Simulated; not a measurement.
# Single-point calculation, with input and output: V

System: V (Im-3m, 1 atom in the cell).
Method: DFT, LDA, plane waves, PAW, no spin polarisation.

Figures and captions count atoms from 1; the log counts them from 0 in places.

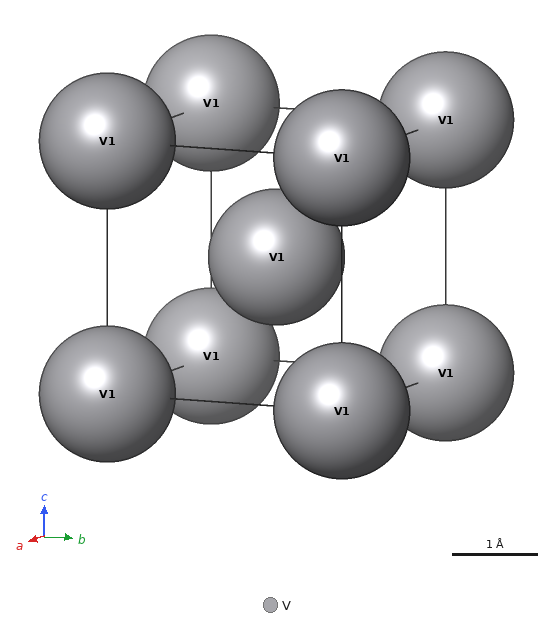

Fig. 1: The structure as given in the input (spheres-only view of the cell 2 times as large as that of the calculation, set on its symmetry axes, seen slightly off an axis; atoms are numbered from 1 in the order of the input). An atom can appear more than once, as a periodic image.

## Input
```yaml
crystal:
  lattice:
    - [-1.5099998538, 1.5099998538, 1.5099998538]
    - [1.5099998538, -1.5099998538, 1.5099998538]
    - [1.5099998538, 1.5099998538, -1.5099998538]
  atoms:
    - { symbol: V, position: [0.0, 0.0, 0.0] }
  symmetry: { detect: false }
basis:
  ecutwfc: 420
  ecutrho_ratio: 4
kpoints:
  mp_grid: { grid: [16, 16, 16] }
hamiltonian:
  xc: lda
scf:
  occupations: { method: gaussian, width: 0.05 }
  lower_state_search: "off"
  n_extra_bands: 16
output:
  forces: true
  stress: true
```

Run as:
```bash
dft run input.yaml --threads 4 --pin off --max-ram 9216MiB --backend cpu --events-out ev --progress --plain --runs-dir out
```

## The program's output
```
scf.n_extra_bands = 16 over 7 filled bands (N_el = 13.0): the run solves 23 bands
Engine: dft, aarch64-unknown-linux-gnu
Pseudopotentials: kind: paw
Pseudopotential: V, paw, valence charge 13, recommended cutoff 420 eV (normal), V.paw
Functional definition: SPW92
  exchange = slater_x
  correlation = pw_c
Crystal: 1 atoms, lattice volume = 13.772 Å³
Basis set: ecut = 420 eV, 249 PW (Γ)
Bands: 23, of which v1, the nominal top of the filled ones, is band 7 counted from 1 (6 counted from 0)
Symmetry: 1 space group operations
k-points: 2052 of 4096 (time reversal used)
Non-local potential: V, projectors of the file, l = 0: 3, l = 1: 2, l = 2: 3, l = 3: 1
PAW form: soft (Blöchl's): semilocal exchange-correlation on the pseudo side does not see the compensation charge
PAW frozen core: V, regenerated for the run's functional, and the local potential with it (the file was generated under x = pbe(κ = 0.804, μ = 0.2195149727645171), c = pbe(β = 0.06672455060314922))
PAW one-centre angular grid: V, 590 points (default); XC on 64 Gauss nodes
Initial density: superposition of atomic densities (neutral atoms: chi_scale 0, normalization atom), corrected by the library's trained network
Initial wavefunctions: pseudopotential atomic-orbital guess
Functional: x = slater, c = lda
SCF iter   1: F=—  HF=-2860.385470 eV  |F-HF|=—  |Δ(HF+E_count)|=         —  Δρ=7.94e-3  dr2=2.62e-3  ethr=1.77e-3  ⟨swp⟩=5.0  Hψ=186111  notcnv=0  defer=10616
preconditioner: auto → none  [metal: Δε(μ)=0.017 eV  Ē_g=27.256 eV  σ=0.050 eV  W_gap=0.19  n_scr=0 (ndim 8)  ℏωp=22.4 eV  f_vac=0.000  D(μ)=2.54/eV (n_scr^D=42)]
SCF iter   2: F=—  HF=-2860.384980 eV  |F-HF|=—  |Δ(HF+E_count)|=   4.90e-4  Δρ=3.30e-3  dr2=3.67e-4  ethr=2.02e-5  ⟨swp⟩=1.0  Hψ=63612  notcnv=0  defer=15848
SCF iter   3: F=—  HF=-2860.384960 eV  |F-HF|=—  |Δ(HF+E_count)|=   1.98e-5  Δρ=4.22e-4  dr2=7.73e-6  ethr=2.82e-6  ⟨swp⟩=1.0  Hψ=26737  notcnv=0  defer=15848
SCF iter   4: F=—  HF=-2860.384958 eV  |F-HF|=—  |Δ(HF+E_count)|=   2.20e-6  Δρ=1.42e-5  dr2=5.82e-9  ethr=5.95e-8  ⟨swp⟩=1.1  Hψ=27123  notcnv=0  defer=15848
iter 5 did not close the SCF: its close was put off for the readings that it lacked (scf_convergence_deferred on its scf_iter line)
SCF iter   5: F=-2860.384958 eV  HF=-2860.384958 eV  |F-HF|=1.29e-10  |Δ(HF+E_count)|=   8.23e-9  Δρ=3.31e-6  dr2=6.00e-10  ethr=4.48e-11  ⟨swp⟩=2.0  Hψ=40036  notcnv=0  defer=15848
SCF iter   6: F=-2860.384958 eV  HF=-2860.384958 eV  |F-HF|=4.64e-11  |Δ(HF+E_count)|=  2.39e-10  Δρ=8.78e-7  dr2=5.59e-11  ethr=4.61e-12  ⟨swp⟩=1.1  Hψ=84386  notcnv=0
SCF 1 converged in 6 iterations: F = -2860.384958 eV  dr2 = 5.59e-11
  greatest PAW one-centre occupation: 1.000 electrons in one spin orbital (limit 2), on the V atom at site 0 (counted from 0), in its partial waves of l = 0
```

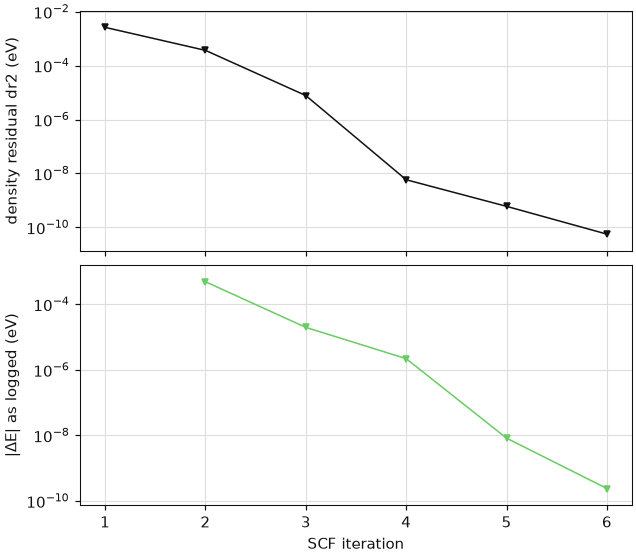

Fig. 2: Convergence of the self-consistent field: density residual dr2 and size of the energy change against the SCF iteration. The residual falls at every step.

```
SCF converged after 6 iterations
Free energy (F): -2860.384958 eV
Harris-Foulkes:  -2860.384958 eV  (|F-HF|=4.64e-11)
Internal energy: -2860.381743 eV  (E = F + TS)
E sigma→0 (E₀):  -2860.383350 eV
Entropy (-TS):   -0.003215 eV (-3.215 meV/atom)
Fermi energy:    15.765808 eV
--- Per-component energies (eV) ---
  E_band       = -151.422591
  E_kinetic    = 335.489407
  E_local      = -913.942771  (includes V_loc(G=0)·N_el)
  E_nonlocal   = -40.939270
  E_hartree    = 415.382159
  E_xc         = -129.105414
  E_vxc        = -164.578644  (∫ρ·V_xc dr)
  E_paw        = -1061.350445  (= ΣΔE_a)
  E_vpaw       = -198.215855  (= ΣTr[D̂ρ^β])
  E_aug_tail   = 0.000252  (compensation charges beyond the density's cutoff)
  E_ewald      = -1466.261811
  E_core_change = 0.346150  (= ΣΔE_core)
  E_smearing   = -0.003215  (= −TS)
  E_closure    = -0.000000  (closes the sum)
  Σ components = -2860.384958   (vs F -2860.384958, Δ=0.00e0)
--- Forces (eV/Å), atoms counted from 1 ---
  atom   1  V     -0.00000000     0.00000005     0.00000009
  max |Σ_I F_I| component: 8.77e-8 eV/Å
--- Stress (GPa, compression-positive) ---
      -16.521954       0.000037       0.000003
        0.000037     -16.521955       0.000056
        0.000003       0.000056     -16.521958
  P = ⅓ Tr σ = -16.5220 GPa (-165.220 kbar)
```

## Key numbers

- outcome: converged
- space group (tolerance 0.01 Å): Im-3m (229)
- electrons treated: 13
- free energy: −2860.3850 eV
- Fermi energy: 15.766 eV
- pressure: −16.52 GPa
- largest force (length of the vector): under 0.001 eV/Å
- hardware: 4 threads of Arm Neoverse V1, 112 GiB of memory available, shared host
- wall time: 9.6 s (CPU time 36 s)
- peak memory: 0.97 GiB

## Notes

Settings chosen away from the usual ones: scf.lower_state_search = "off", crystal.symmetry = {"detect": false}, scf.n_extra_bands = 16. The run has no spin polarisation, so a magnetic state may lie lower. The cell is under a tension of 16.5 GPa at this level, so it is not at its equilibrium volume.
